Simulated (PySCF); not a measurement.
```xyz
3
charge 0, multiplicity 1
H    -0.1100   -0.2850    1.5498
O    -0.0576    0.4412    0.9247
H    -0.9247    0.8518    0.9466
```

Describe the molecule in this file.

The molecule is H₂O. This geometry has C2v symmetry. Coordination: 1 O bent.

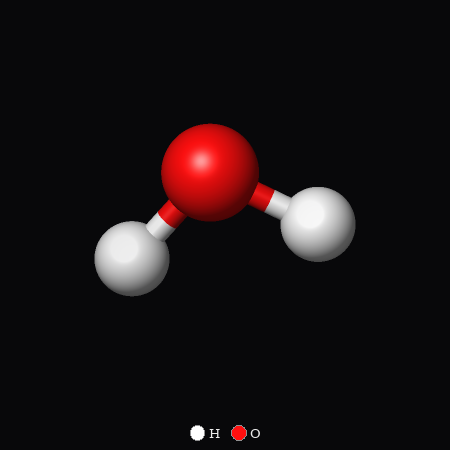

Source: calculation with PySCF.

The PBE0-D4/def2-TZVP vibrational analysis behind this (3 atoms in its input) took 10 s (wall time) on 4 threads of Intel Xeon at 2.5 GHz. The host was shared, so the time is rough.
